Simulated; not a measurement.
# NaHgH3: one candidate of a structure search, part 4 of 4

Where does this trial cell of NaHgH3 go when cell and atoms are let free?

DFT PBE, scalar-relativistic, plane waves, PAW. Earlier steps stand in the parts before.

### 5 Final relaxation

The end of the coarse run is made exact in the group found at a tolerance of 0.06 Å and reduced to its primitive cell.

input.yaml reads:

```yaml
crystal:
  lattice:
    - [5.2620652523, 0.0, 0.0]
    - [-2.6310326262, 4.5570821849, 0.0]
    - [0.0, 0.0, 5.7592032592]
  atoms:
    - { symbol: Na, position: [0.3333333333, 0.6666666667, 0.75] }
    - { symbol: Na, position: [0.6666666667, 0.3333333333, 0.25] }
    - { symbol: Hg, position: [0.0, 0.0, 0.0] }
    - { symbol: Hg, position: [0.0, 0.0, 0.5] }
    - { symbol: H, position: [0.8296878951, 0.6593757903, 0.75] }
    - { symbol: H, position: [0.3406242097, 0.1703121049, 0.75] }
    - { symbol: H, position: [0.8296878951, 0.1703121049, 0.75] }
    - { symbol: H, position: [0.1703121049, 0.3406242097, 0.25] }
    - { symbol: H, position: [0.6593757903, 0.8296878951, 0.25] }
    - { symbol: H, position: [0.1703121049, 0.8296878951, 0.25] }
basis:
  ecutwfc: 420
kpoints:
  mp_grid: { grid: [12, 12, 8] }
hamiltonian:
  xc: pbe
scf:
  occupations: { method: gaussian, width: 0.1 }
output:
  forces: true
  stress: true
  eigenvalues: true
relax:
  adjacent_minimum: "off"
  f_tol: 0.01
  max_steps: 80
  cell: { stress_tol: 0.05 }
```

The run is started by

```
dft run input.yaml --threads 1 --pin off --max-ram 2048MiB --backend cpu --events-out ev --progress --plain --runs-dir out
```

The log of the run:

```text
Warning: RAYON_NUM_THREADS=1 ignored (pool sized by the plan → 1); use --threads N
Engine: dft, aarch64-unknown-linux-gnu
Pseudopotentials: kind: paw
Pseudopotential: Na, paw, valence charge 9, recommended cutoff 420 eV (normal), Na.paw
Pseudopotential: Hg, paw, valence charge 20, recommended cutoff 420 eV (normal), Hg.paw
Pseudopotential: H, paw, valence charge 1, recommended cutoff 420 eV (normal), H.paw
Functional definition: PBE
  parameter kappa = 0.804
  parameter beta = 0.06672455060314922
  exchange = pbe_x(kappa = kappa, mu = beta*pi^2/3)
  correlation = pbe_c(beta = beta)
Crystal: 10 atoms, lattice volume = 138.104 Å³
Basis set: ecut = 420 eV, 2677 PW (Γ), exchange–correlation on 72×72×80 points (8 copies of the dense FFT grid, shifted against one another)
Bands: 42, of which v1, the nominal top of the filled ones, is band 32 counted from 1 (31 counted from 0)
Symmetry: 24 space group operations
Space group: P63/mmc (ITA 194), of the structure as read, at distance tolerance 5.2e-5 Å
k-points: 95 of 1152
Non-local potential: Na, projectors of the file, l = 0: 3, l = 1: 2, l = 2: 1
Non-local potential: Hg, projectors of the file, l = 0: 3, l = 1: 2, l = 2: 2, l = 3: 1
Non-local potential: H, projectors of the file, l = 0: 2, l = 1: 1
PAW form: soft (Blöchl's): semilocal exchange-correlation on the pseudo side does not see the compensation charge
PAW one-centre angular grid: Na, 110 points (default); XC on 64 Gauss nodes
PAW one-centre angular grid: Hg, 590 points (default); XC on 64 Gauss nodes
PAW one-centre angular grid: H, 110 points (default); XC on 64 Gauss nodes
Initial density: superposition of atomic densities (neutral atoms: chi_scale 0, normalization atom), corrected by the library's trained network
Initial wavefunctions: pseudopotential atomic-orbital guess
Functional: x = pbe(κ = 0.804, μ = 0.2195149727645171), c = pbe(β = 0.06672455060314922)
SCF iter   1: F=—  HF=-30690.886969 eV  |F-HF|=—  |Δ(HF+E_count)|=         —  Δρ=4.64e-3  dr2=2.62e-2  ethr=1.77e-3  ⟨swp⟩=6.1  Hψ=15680  notcnv=0  defer=114
preconditioner: auto → LDOS  [metal: Δε(μ)=0.039 eV  Ē_g=10.688 eV  σ=0.100 eV  W_gap=0.21  n_scr=28 (ndim 8)  ℏωp=17.9 eV  f_vac=0.074  D(μ)=1.48/eV (n_scr^D=8)  β→1.0]
SCF iter   2: F=—  HF=-30690.881822 eV  |F-HF|=—  |Δ(HF+E_count)|=   5.15e-3  Δρ=1.69e-3  dr2=3.69e-3  ethr=4.10e-5  ⟨swp⟩=2.0  Hψ=6175  notcnv=0  defer=142
SCF iter   3: F=—  HF=-30690.881192 eV  |F-HF|=—  |Δ(HF+E_count)|=   6.30e-4  Δρ=7.96e-4  dr2=6.02e-4  ethr=5.76e-6  ⟨swp⟩=2.0  Hψ=6509  notcnv=0  defer=142
SCF iter   4: F=—  HF=-30690.880996 eV  |F-HF|=—  |Δ(HF+E_count)|=   1.96e-4  Δρ=1.98e-4  dr2=5.02e-5  ethr=9.41e-7  ⟨swp⟩=2.0  Hψ=5942  notcnv=0  defer=142
SCF iter   5: F=—  HF=-30690.881008 eV  |F-HF|=—  |Δ(HF+E_count)|=   1.19e-5  Δρ=5.27e-5  dr2=3.04e-6  ethr=7.85e-8  ⟨swp⟩=2.0  Hψ=4869  notcnv=0  defer=142
SCF iter   6: F=-30690.881007 eV  HF=-30690.881007 eV  |F-HF|=1.51e-8  |Δ(HF+E_count)|=   8.68e-7  Δρ=6.32e-6  dr2=3.90e-8  ethr=1.56e-10  ⟨swp⟩=8.7  Hψ=20918  notcnv=0
SCF 1 converged in 6 iterations: F = -30690.881007 eV  dr2 = 3.90e-8
relax step   1: F+E_penalty+E_count = -30690.88100737 eV  Δ(F+E_penalty+E_count) = +0.000e0 eV  max|allowed force component| = 9.960e-2 eV/Å  Δτ_max = 0.0000 Å  P = -0.053 GPa  Ω = 138.104 Å³  (6 SCF iters, dr2 threshold 1.00e-7 eV, accepted)
Crystal: 10 atoms, lattice volume = 139.633 Å³
Basis set: ecut = 420 eV, 2689 PW (Γ), exchange–correlation on 72×72×80 points (8 copies of the dense FFT grid, shifted against one another)
Initial density: handed on by an earlier stage of this run
Initial wavefunctions: those handed on with the density
iter 1 solved again at ethr=4.13e-5 eV; its pass at ethr=3.10e-3 eV (dr2=2.64e-2 eV) is discarded
SCF iter   1: F=—  HF=-30690.939527 eV  |F-HF|=—  |Δ(HF+E_count)|=         —  Δρ=4.02e-3  dr2=2.64e-2  ethr=4.13e-5  ⟨swp⟩=1.9  Hψ=18150  notcnv=0
preconditioner: auto → LDOS  [metal: Δε(μ)=0.021 eV  Ē_g=10.756 eV  σ=0.100 eV  W_gap=0.11  n_scr=22 (ndim 8)  ℏωp=17.8 eV  f_vac=0.093  D(μ)=2.73/eV (n_scr^D=20)  β→1.0]
SCF iter   2: F=—  HF=-30690.932876 eV  |F-HF|=—  |Δ(HF+E_count)|=   6.65e-3  Δρ=1.98e-3  dr2=5.20e-3  ethr=4.13e-5  ⟨swp⟩=2.1  Hψ=5541  notcnv=0
SCF iter   3: F=—  HF=-30690.931925 eV  |F-HF|=—  |Δ(HF+E_count)|=   9.52e-4  Δρ=7.57e-4  dr2=6.31e-4  ethr=8.13e-6  ⟨swp⟩=2.0  Hψ=6837  notcnv=0
SCF iter   4: F=—  HF=-30690.931795 eV  |F-HF|=—  |Δ(HF+E_count)|=   1.30e-4  Δρ=2.17e-4  dr2=8.58e-5  ethr=9.86e-7  ⟨swp⟩=2.3  Hψ=6073  notcnv=0
SCF iter   5: F=—  HF=-30690.931773 eV  |F-HF|=—  |Δ(HF+E_count)|=   2.21e-5  Δρ=6.33e-5  dr2=6.68e-6  ethr=1.34e-7  ⟨swp⟩=2.0  Hψ=4534  notcnv=0
SCF iter   6: F=-30690.931771 eV  HF=-30690.931771 eV  |F-HF|=8.56e-8  |Δ(HF+E_count)|=   1.73e-6  Δρ=1.17e-5  dr2=1.61e-7  ethr=1.56e-9  ⟨swp⟩=6.6  Hψ=16508  notcnv=0
SCF 2 converged in 6 iterations: F = -30690.931771 eV  dr2 = 1.61e-7
relax step   2: F+E_penalty+E_count = -30690.93177090 eV  Δ(F+E_penalty+E_count) = -5.076e-2 eV  max|allowed force component| = 4.113e-2 eV/Å  Δτ_max = 0.0732 Å  P = -0.116 GPa  Ω = 139.633 Å³  energy of the carried Pulay correction = -9.563e-4 eV  (6 SCF iters, dr2 threshold 1.00e-6 eV, accepted)
Crystal: 10 atoms, lattice volume = 136.464 Å³
Basis set: ecut = 420 eV, 2679 PW (Γ), exchange–correlation on 72×72×80 points (8 copies of the dense FFT grid, shifted against one another)
iter 1 solved again at ethr=8.03e-6 eV; its pass at ethr=3.10e-3 eV (dr2=5.14e-3 eV) is discarded
SCF iter   1: F=—  HF=-30690.945443 eV  |F-HF|=—  |Δ(HF+E_count)|=         —  Δρ=1.45e-3  dr2=5.13e-3  ethr=8.03e-6  ⟨swp⟩=1.9  Hψ=18924  notcnv=0
preconditioner: auto → LDOS  [metal: Δε(μ)=0.030 eV  Ē_g=10.730 eV  σ=0.100 eV  W_gap=0.17  n_scr=22 (ndim 8)  ℏωp=18.0 eV  f_vac=0.076  D(μ)=2.53/eV (n_scr^D=20)  β→1.0]
SCF iter   2: F=—  HF=-30690.943959 eV  |F-HF|=—  |Δ(HF+E_count)|=   1.48e-3  Δρ=6.05e-4  dr2=3.38e-4  ethr=8.02e-6  ⟨swp⟩=2.4  Hψ=5780  notcnv=0
SCF iter   3: F=—  HF=-30690.944004 eV  |F-HF|=—  |Δ(HF+E_count)|=   4.51e-5  Δρ=3.88e-4  dr2=1.58e-4  ethr=5.28e-7  ⟨swp⟩=2.0  Hψ=6858  notcnv=0
SCF iter   4: F=—  HF=-30690.943938 eV  |F-HF|=—  |Δ(HF+E_count)|=   6.54e-5  Δρ=5.77e-5  dr2=4.40e-6  ethr=2.47e-7  ⟨swp⟩=2.1  Hψ=6222  notcnv=0
SCF iter   5: F=-30690.943938 eV  HF=-30690.943938 eV  |F-HF|=3.35e-8  |Δ(HF+E_count)|=   5.52e-7  Δρ=1.11e-5  dr2=9.26e-8  ethr=7.38e-10  ⟨swp⟩=7.2  Hψ=17116  notcnv=0
SCF 3 converged in 5 iterations: F = -30690.943938 eV  dr2 = 9.26e-8
relax step   3: F+E_penalty+E_count = -30690.94393777 eV  Δ(F+E_penalty+E_count) = -1.217e-2 eV  max|allowed force component| = 1.559e-3 eV/Å  Δτ_max = 0.0205 Å  P = +0.036 GPa  Ω = 136.464 Å³  energy of the carried Pulay correction = +1.037e-3 eV  (5 SCF iters, dr2 threshold 4.72e-7 eV, accepted)
[... 10 lines left out ...]
relax step   4: F+E_penalty+E_count = -30690.94477939 eV  Δ(F+E_penalty+E_count) = -8.416e-4 eV  max|allowed force component| = 7.562e-3 eV/Å  Δτ_max = 0.0018 Å  P = +0.023 GPa  Ω = 136.218 Å³  energy of the carried Pulay correction = +1.194e-3 eV  (5 SCF iters, dr2 threshold 1.01e-7 eV, accepted)
[... 10 lines left out ...]
relax step   5: F+E_penalty+E_count = -30690.94508556 eV  Δ(F+E_penalty+E_count) = -3.062e-4 eV  max|allowed force component| = 6.163e-3 eV/Å  Δτ_max = 0.0068 Å  P = +0.004 GPa  Ω = 136.346 Å³  energy of the carried Pulay correction = +1.113e-3 eV  (6 SCF iters, dr2 threshold 1.51e-8 eV, accepted)
[... 10 lines left out ...]
relax step   6: F+E_penalty+E_count = -30690.94502750 eV  Δ(F+E_penalty+E_count) = +5.806e-5 eV  max|allowed force component| = 1.688e-3 eV/Å  Δτ_max = 0.0044 Å  P = -0.002 GPa  Ω = 136.570 Å³  energy of the carried Pulay correction = +9.702e-4 eV  (6 SCF iters, accepted)
Basis set: ecut = 420 eV, 2691 PW (Γ), exchange–correlation on 72×72×90 points (8 copies of the dense FFT grid, shifted against one another)
Initial wavefunctions: pseudopotential atomic-orbital guess (no wavefunctions were taken with the density)
iter 1 solved again at ethr=1.12e-7 eV; its pass at ethr=3.10e-3 eV (dr2=7.18e-5 eV) is discarded
SCF iter   1: F=—  HF=-30690.942319 eV  |F-HF|=—  |Δ(HF+E_count)|=         —  Δρ=3.24e-4  dr2=7.19e-6  ethr=1.12e-7  ⟨swp⟩=3.0  Hψ=25658  notcnv=0
preconditioner: auto → LDOS  [metal: Δε(μ)=0.015 eV  Ē_g=10.766 eV  σ=0.100 eV  W_gap=0.08  n_scr=22 (ndim 8)  ℏωp=18.0 eV  f_vac=0.080  D(μ)=2.37/eV (n_scr^D=20)  β→1.0]
SCF iter   2: F=—  HF=-30690.945461 eV  |F-HF|=—  |Δ(HF+E_count)|=   3.14e-3  Δρ=2.18e-5  dr2=9.84e-7  ethr=1.12e-8  ⟨swp⟩=2.1  Hψ=6298  notcnv=0
SCF iter   3: F=—  HF=-30690.945461 eV  |F-HF|=—  |Δ(HF+E_count)|=   5.03e-8  Δρ=7.39e-6  dr2=8.50e-8  ethr=1.54e-9  ⟨swp⟩=2.0  Hψ=5314  notcnv=0
SCF iter   4: F=—  HF=-30690.945461 eV  |F-HF|=—  |Δ(HF+E_count)|=   2.80e-7  Δρ=5.15e-6  dr2=2.89e-8  ethr=1.33e-10  ⟨swp⟩=2.0  Hψ=6844  notcnv=0
SCF iter   5: F=—  HF=-30690.945461 eV  |F-HF|=—  |Δ(HF+E_count)|=   7.09e-9  Δρ=6.08e-7  dr2=3.57e-10  ethr=4.52e-11  ⟨swp⟩=2.0  Hψ=6839  notcnv=0
SCF iter   6: F=-30690.945461 eV  HF=-30690.945461 eV  |F-HF|=3.64e-11  |Δ(HF+E_count)|=  1.09e-10  Δρ=1.39e-7  dr2=1.86e-11  ethr=1.00e-12  ⟨swp⟩=4.9  Hψ=13280  notcnv=0
SCF 7 converged in 6 iterations: F = -30690.945461 eV  dr2 = 1.86e-11
relax step   7: F+E_penalty+E_count = -30690.94546106 eV  Δ(F+E_penalty+E_count) = -4.336e-4 eV  max|allowed force component| = 2.177e-3 eV/Å  Δτ_max = 0.0000 Å  P = -0.003 GPa  Ω = 136.570 Å³  stress off target by 1.98e-2 GPa  SCF on the basis re-selected at this cell (its energy is not comparable with the rows above)  (6 SCF iters)
basis re-selected at this cell: Δ(F+E_penalty+E_count) = -4.336e-4 eV, ΔP = -0.001 GPa vs the last step (what re-selecting the basis moved, of the pressure what is left beyond the Pulay correction that the steps carried, after the strain that the cell walked since its last selection, with what the two solves' SCF thresholds leave and, on support functions, any second-order correction that the steps lacked; it is no measure of the basis error at this ecutwfc). The dense FFT grid was sized anew with the basis: this SCF ran on 36×36×45 points, the steps before it on 36×36×40, so part of this shift can come from that change (see relax.cell in the input reference). This SCF's stress stands 1.98e-2 GPa from its target on what of the cell is left free (relax.cell.stress_tol is 5.00e-2 GPa) and its largest allowed force component is 2.18e-3 eV/Å (relax.f_tol is 1.00e-2 eV/Å): within both
SCF converged after 6 iterations
Free energy (F): -30690.945461 eV
Harris-Foulkes:  -30690.945461 eV  (|F-HF|=3.64e-11)
Internal energy: -30690.933628 eV  (E = F + TS)
E sigma→0 (E₀):  -30690.939544 eV
Entropy (-TS):   -0.011833 eV (-1.183 meV/atom)
Fermi energy:    5.869896 eV
--- Per-component energies (eV) ---
  E_band       = -1535.694296
  E_kinetic    = 1522.358503
  E_local      = -9942.987780  (includes V_loc(G=0)·N_el)
  E_nonlocal   = 379.968707
  E_hartree    = 4079.309937
  E_xc         = -570.834951
  E_vxc        = -692.246980  (∫ρ·V_xc dr)
  E_paw        = -20415.216566  (= ΣΔE_a)
  E_vpaw       = -961.402296  (= ΣTr[D̂ρ^β])
  E_aug_tail   = -0.004154  (compensation charges beyond the density's cutoff)
  E_ewald      = -5743.527323
  E_smearing   = -0.011833  (= −TS)
  E_closure    = 0.000000  (closes the sum)
  Σ components = -30690.945461   (vs F -30690.945461, Δ=0.00e0)
--- Forces (eV/Å), atoms counted from 1 ---
  atom   1  Na     0.00000000    -0.00000000     0.00000000
  atom   2  Na    -0.00000000     0.00000000     0.00000000
  atom   3  Hg    -0.00000000     0.00000000    -0.00000000
  atom   4  Hg    -0.00000000    -0.00000000     0.00000000
  atom   5  H     -0.00000000     0.00217677     0.00000000
  atom   6  H     -0.00188514    -0.00108839     0.00000000
  atom   7  H      0.00188514    -0.00108839     0.00000000
  atom   8  H      0.00000000    -0.00217677     0.00000000
  atom   9  H      0.00188514     0.00108839     0.00000000
  atom  10  H     -0.00188514     0.00108839     0.00000000
  max |Σ_I F_I| component: 1.08e-18 eV/Å
--- Stress (GPa, compression-positive) ---
       -0.014899      -0.000000       0.000000
       -0.000000      -0.014899       0.000000
        0.000000       0.000000       0.019823
  P = ⅓ Tr σ = -0.0033 GPa (-0.033 kbar)
--- Band table (eV; the first three rows and the last of 95) ---
  k-point 0: bands = ["-109.2349", "-109.2339", "-57.7051", "-57.6658", "-57.6658", "-57.6635", "-57.6624", "-57.6624", "-46.4914", "-46.4911", "-18.4300", "-18.4229", "-18.3991", "-18.3991", "-18.3963", "-18.3963", "-3.4847", "-2.2902", "-2.2902", "-1.2941", "-1.2057", "-1.2057", "-1.0053", "-1.0053", "-0.7283", "-0.7283", "-0.5389", "0.4856", "3.1154", "3.1154", "3.7384", "6.7118", "6.7118", "8.3488", "10.4201", "11.0196", "11.0196", "11.5087", "11.5087", "11.6478", "11.6478", "12.3911"]
  k-point 1: bands = ["-109.2349", "-109.2339", "-57.7035", "-57.6657", "-57.6657", "-57.6651", "-57.6625", "-57.6625", "-46.4913", "-46.4911", "-18.4297", "-18.4232", "-18.3990", "-18.3990", "-18.3964", "-18.3964", "-3.3961", "-2.2490", "-2.2490", "-1.2659", "-1.1965", "-1.1965", "-1.0274", "-1.0274", "-0.8053", "-0.8053", "-0.5874", "0.1555", "3.2588", "3.2588", "4.1608", "6.5470", "6.5470", "8.3606", "10.3882", "10.7786", "10.7786", "11.4129", "11.4129", "11.8930", "12.1412", "12.1412"]
  k-point 2: bands = ["-109.2348", "-109.2340", "-57.6990", "-57.6696", "-57.6653", "-57.6653", "-57.6629", "-57.6629", "-46.4913", "-46.4911", "-18.4290", "-18.4240", "-18.3987", "-18.3987", "-18.3967", "-18.3967", "-3.1333", "-2.1276", "-2.1276", "-1.1842", "-1.1703", "-1.1703", "-1.1411", "-1.1411", "-0.9476", "-0.9476", "-0.8111", "-0.4403", "3.6481", "3.6481", "5.1139", "6.1059", "6.1059", "8.3567", "10.2370", "10.5917", "10.5917", "10.9246", "11.1854", "11.1854", "11.9264", "13.0253"]
  k-point 94: bands = ["-109.2344", "-109.2344", "-57.6843", "-57.6843", "-57.6641", "-57.6641", "-57.6641", "-57.6641", "-46.4912", "-46.4912", "-18.4266", "-18.4266", "-18.3991", "-18.3991", "-18.3986", "-18.3986", "-1.8561", "-1.8561", "-1.8171", "-1.8171", "-1.7046", "-1.7046", "-1.0716", "-1.0716", "-1.0547", "-1.0547", "-0.3613", "-0.3613", "3.0159", "3.0159", "4.0122", "4.0122", "8.6095", "8.6095", "9.3554", "9.3554", "11.2332", "11.2332", "12.9505", "12.9505", "13.0952", "13.0952"]
--- Relaxed structure (6 steps of the walk, 6 accepted, 1 SCFs on fresh bases) ---
  F+E_penalty+E_count = -30690.94546106 eV   max|allowed force component| = 2.177e-3 eV/Å   (the final SCF, on the basis selected at the relaxed cell)
  cell:  # Å, volume = 136.5696 Å³
    - [5.0925454290664405, 2.7937546170320422e-11, 0.0]
    - [-2.5462727145574147, 4.410273711483892, 0.0]
    - [0.0, 0.0, 6.0806995287833985]
  atoms:
    - { symbol: Na, position: [0.33333333333333337, 0.6666666666666669, 0.75] }
    - { symbol: Na, position: [0.6666666666666667, 0.3333333333333334, 0.25] }
    - { symbol: Hg, position: [-4.2907811740884595e-19, -9.992466537989386e-20, -3.601864617216574e-35] }
    - { symbol: Hg, position: [-4.290781174088459e-19, -9.992466537989378e-20, 0.5] }
    - { symbol: H, position: [0.836893934862381, 0.6737878697247617, 0.75] }
    - { symbol: H, position: [0.32621213027523843, 0.16310606513761924, 0.75] }
    - { symbol: H, position: [0.836893934862381, 0.16310606513761924, 0.75] }
    - { symbol: H, position: [0.16310606513761922, 0.3262121302752385, 0.25] }
    - { symbol: H, position: [0.6737878697247617, 0.836893934862381, 0.25] }
    - { symbol: H, position: [0.16310606513761933, 0.836893934862381, 0.25] }
```

Run time: 3.3 min. Hardware: 1 thread of Arm Neoverse V1, shared host; peak memory 0.64 GiB.

The steps of the relaxation:

```
step  E - E(step 1) (eV/cell)  largest force component (eV/Å)  pressure (GPa)  volume (Å³)
   1                   0.0000                          0.0996           -0.05       138.10
   2                  -0.0508                          0.0411           -0.12       139.63
   3                  -0.0629                          0.0016            0.04       136.46
   4                  -0.0638                          0.0076            0.02       136.22
   5                  -0.0641                          0.0062            0.00       136.35
   6                  -0.0640                          0.0017            0.00       136.57
   7                  -0.0645                          0.0022            0.00       136.57
```

Step 1 is the start. Step 7 repeats the geometry before it on a plane-wave basis chosen anew for that cell, so its energy need not be comparable with the rows above.

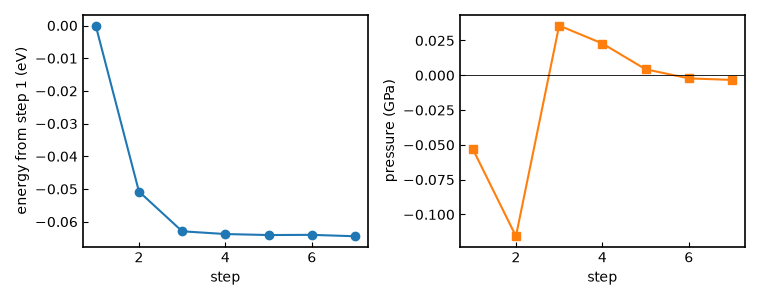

Energy and pressure along the relaxation.

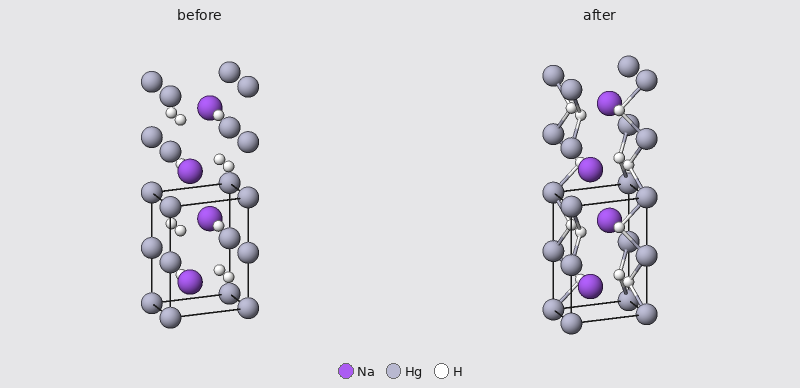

The structure before (left) and after (right) the relaxation, drawn at the same scale.

|  | before | after | change |
| --- | --- | --- | --- |
| a (Å) | 5.262 | 5.093 | -3.2 % |
| b (Å) | 5.262 | 5.093 | -3.2 % |
| c (Å) | 5.759 | 6.081 | +5.6 % |
| volume (Å³/atom) | 13.81 | 13.66 | -1.1 % |
| shortest distance (Å) | 2.117 | 2.093 | -1.1 % |
| space group (0.01 Å) | P6_3/mmc | P6_3/mmc | same |

The run keeps the 24 symmetry operations of the start, so it could not have lowered the symmetry.

### 6 Outcome

What follows sums up all 4 parts. Changes of volume or cell count from the first structure of part 1.

| quantity | value |
| --- | --- |
| symmetry at the end (tolerance 0.05 Å) | space group P6_3/mmc (No. 194) |
| conventional cell | a = 5.093 Å, b = 5.093 Å, c = 6.081 Å, α = 90.00°, β = 90.00°, γ = 120.00° |
| volume | 13.66 Å³/atom |
| energy over the elements (uncorrected; H, N, O, F and Cl as molecules) | +0.40 eV/atom |
| gap on the mesh | none (metal) |

In words: The space group P6_3/mmc (No. 194) is kept, and the volume per atom shrinks by 32.5 % from the first guess. With a positive formation energy it can't be a ground state. No finished test with a distortion of lower symmetry is shown, so the end may be a saddle point. Spin-orbit coupling is left out for Hg.

Counted by bands, a gap of 0.02 eV stays open on the mesh in one run that reads as metallic: the smearing reaches across it.
